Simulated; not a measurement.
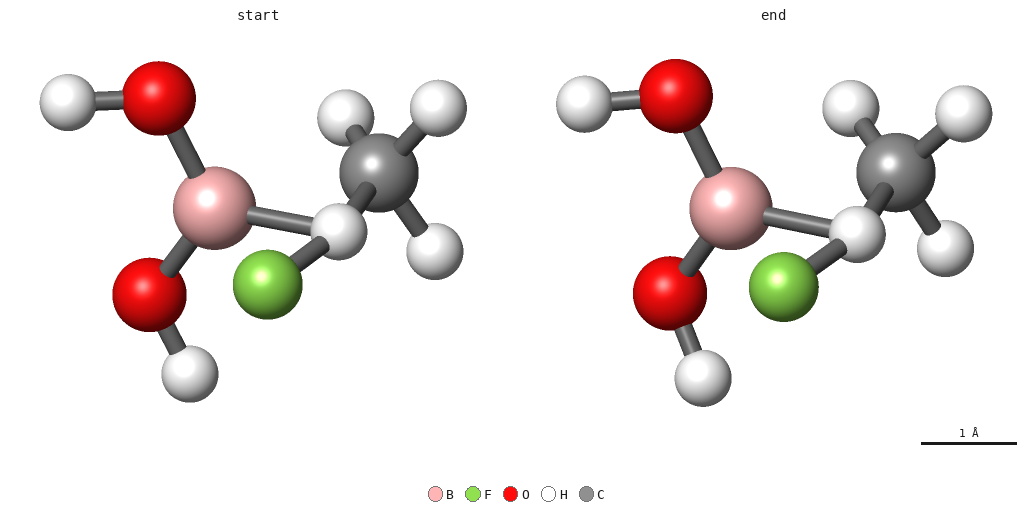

The structure of CH$_{6}$BFO$_{2}$ before (left) and after (right) a constrained relaxation, at one scale.

Style: ball-and-stick. Shown from a free direction.

The reaction that was planned forms B1–C6, F2–H5 and breaks B1–F2, H5–C6 (atoms numbered from 1 in input order).

Method: RKS PBE0-D4/def2-SVP.

Input file:
```yaml
crystal:
  periodic: [false, false, false]
  atoms:
    - {symbol: B, position_ang: [-0.324700, 0.083200, -0.521400]}
    - {symbol: F, position_ang: [1.011400, -0.596400, -1.299000]}
    - {symbol: O, position_ang: [-0.392000, 1.387200, -0.910200]}
    - {symbol: O, position_ang: [-1.377100, -0.760600, -0.702600]}
    - {symbol: H, position_ang: [0.905800, -0.591100, -0.098300]}
    - {symbol: C, position_ang: [0.414400, -0.225000, 1.155300]}
    - {symbol: H, position_ang: [0.403200, 1.909800, -0.848900]}
    - {symbol: H, position_ang: [-1.965800, -0.512100, -1.414300]}
    - {symbol: H, position_ang: [-0.470400, 0.146200, 1.667200]}
    - {symbol: H, position_ang: [0.545900, -1.244500, 1.512300]}
    - {symbol: H, position_ang: [1.249300, 0.403200, 1.460000]}
basis:
  gaussian: {orbitals: def2-SVP}
hamiltonian: {xc: pbe0, dispersion: d4}
relax: {f_tol: 0.08, max_steps: 120, escape_saddle: false, constraints: [{distance: [0, 5]}, {distance: [1, 4]}, {distance: [0, 1]}, {distance: [4, 5]}]}
```

What changed between the two?

The optimiser took 6 steps. The atom that moves furthest after the best rigid fit is H9 (0.21 Å). Largest moves by element: H 0.21 Å, O 0.08 Å, C 0.03 Å, F 0.03 Å, B 0.01 Å. Near-neighbour distances that change, for instance: B1–H5 1.466 → 1.493 Å, C6–H10 1.088 → 1.101 Å, O3–H7 0.954 → 0.961 Å, B1–O3 1.362 → 1.369 Å. Bond angles that change, for instance: H5–C6–H9 143.0° → 135.3°, H5–C6–H11 97.6° → 102.2°, B1–O3–H7 117.7° → 113.8°.

Time and hardware: the PBE0-D4/def2-SVP run behind this (11 atoms in its input) took 8 s on 4 threads (processor not recorded). The program was a development build.
